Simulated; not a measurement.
# Where Li sits on Ni(100)

Li atoms on one face of a Ni(100) slab of four planes, one for every nine atoms of the outermost plane. The atoms were relaxed with PBE. Deeper planes are drawn paler.

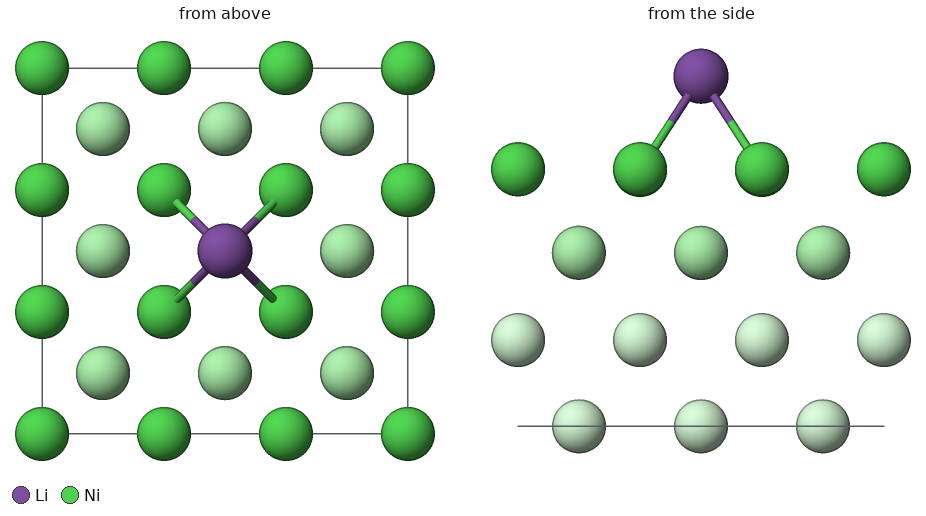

Each Li sits in a hollow between four atoms, 1.91 Å above the outermost plane of Ni, with Li–Ni distances of 2.60 Å. Whether another site would be lower in energy isn't told by this run.

The run (relaxation of atoms, PBE, spin-polarised, LiNi36, 37 atoms, k-mesh 4×4×1, cutoff 420 eV) took 28 min on 4 threads of Arm Neoverse V1, shared host.
